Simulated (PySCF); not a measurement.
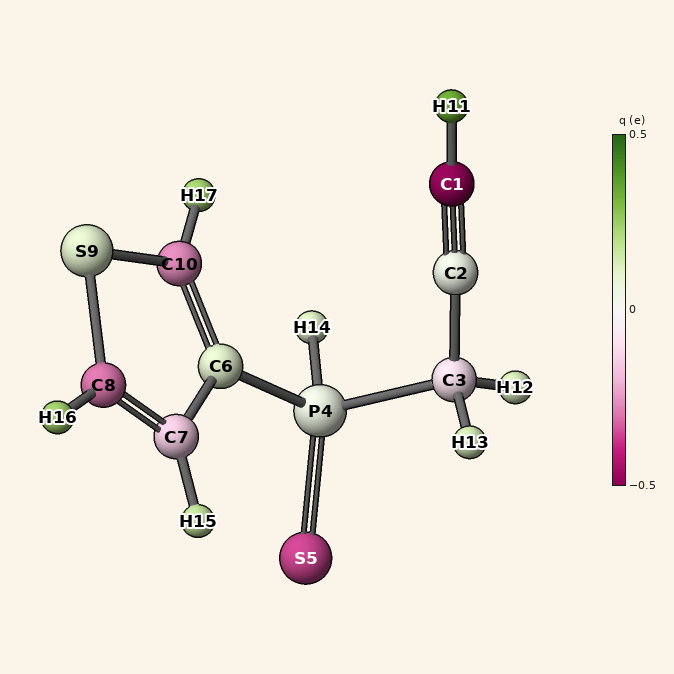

Atoms are coloured by their ESP-fitted charges. The geometry was computed by an optimisation with GFN2-xTB. No frequency run is at hand to confirm it as a minimum. Method: PBE0/pcSseg-1, gas phase (PySCF 2.14.0).

> Which atom carries the highest charge (most positive or least negative)?

H11 (0.33 e).

> And the lowest?

C1 (−0.48 e).

List the ESP-fitted charges.

| atom | value (e) |
| --- | --- |
| C1 | −0.48 |
| C2 | 0.04 |
| C3 | −0.08 |
| P4 | 0.04 |
| S5 | −0.35 |
| C6 | 0.10 |
| C7 | −0.13 |
| C8 | −0.29 |
| S9 | 0.09 |
| C10 | −0.26 |
| H11 | 0.33 |
| H12 | 0.12 |
| H13 | 0.13 |
| H14 | 0.11 |
| H15 | 0.17 |
| H16 | 0.23 |
| H17 | 0.22 |

The geometry is semi-empirical. Around P such bond lengths and angles can be off by a tenth of an ångström or more and by several degrees, and values that hang on the shape move with them.

The PBE0/pcSseg-1 NMR shielding run behind this (17 atoms in its input) took 1.9 min on one thread (processor not recorded).
